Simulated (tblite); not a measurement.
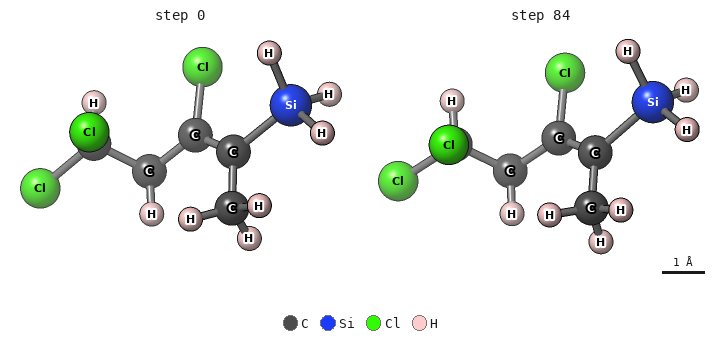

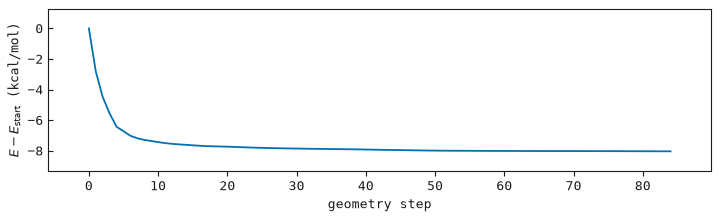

First and last geometry of a relaxation of C5H9Cl3Si, with the history of the run. A ball-and-stick model, seen at a tilt.

These are results of tblite, GFN2-xTB geometry optimisation, gas phase, not measurements. 

Question: What do the curves and the structures tell?

Answer: It converged. The atom that moves furthest after the best rigid fit is a Cl atom (0.30 Å). By element the largest moves are Cl 0.30 Å, H 0.27 Å, C 0.11 Å, Si 0.09 Å. Near-neighbour distances that change, for instance: C–Si 1.844 → 1.897 Å, C–Cl 1.780 → 1.741 Å, C–H 1.124 → 1.092 Å, C–C 1.471 → 1.501 Å. Among the angles between lasting bonds that change: Cl–C–C 120.0° → 112.7°, C–C–C 122.3° → 128.6°, C–C–H 105.6° → 112.0°. The energy falls by 8.04 kcal/mol in 84 geometry steps. Cost: 1.7 s on 1 thread of Arm Neoverse N1, on a shared host.

```json
{"step": "0", "E − E(0), kcal/mol": "0.00"}
{"step": "1", "E − E(0), kcal/mol": "-2.82"}
{"step": "2", "E − E(0), kcal/mol": "-4.49"}
{"step": "3", "E − E(0), kcal/mol": "-5.57"}
{"step": "4", "E − E(0), kcal/mol": "-6.43"}
{"step": "5", "E − E(0), kcal/mol": "-6.72"}
{"step": "6", "E − E(0), kcal/mol": "-7.02"}
{"step": "7", "E − E(0), kcal/mol": "-7.18"}
{"step": "8", "E − E(0), kcal/mol": "-7.29"}
{"step": "9", "E − E(0), kcal/mol": "-7.36"}
{"step": "10", "E − E(0), kcal/mol": "-7.43"}
{"step": "14", "E − E(0), kcal/mol": "-7.61"}
{"step": "18", "E − E(0), kcal/mol": "-7.71"}
{"step": "22", "E − E(0), kcal/mol": "-7.77"}
{"step": "26", "E − E(0), kcal/mol": "-7.82"}
{"step": "29", "E − E(0), kcal/mol": "-7.85"}
{"step": "33", "E − E(0), kcal/mol": "-7.88"}
{"step": "37", "E − E(0), kcal/mol": "-7.90"}
{"step": "41", "E − E(0), kcal/mol": "-7.93"}
{"step": "45", "E − E(0), kcal/mol": "-7.96"}
{"step": "49", "E − E(0), kcal/mol": "-7.99"}
{"step": "53", "E − E(0), kcal/mol": "-8.00"}
{"step": "57", "E − E(0), kcal/mol": "-8.01"}
{"step": "61", "E − E(0), kcal/mol": "-8.01"}
{"step": "65", "E − E(0), kcal/mol": "-8.02"}
{"step": "68", "E − E(0), kcal/mol": "-8.02"}
{"step": "72", "E − E(0), kcal/mol": "-8.02"}
{"step": "76", "E − E(0), kcal/mol": "-8.03"}
{"step": "80", "E − E(0), kcal/mol": "-8.03"}
{"step": "84", "E − E(0), kcal/mol": "-8.04"}
```
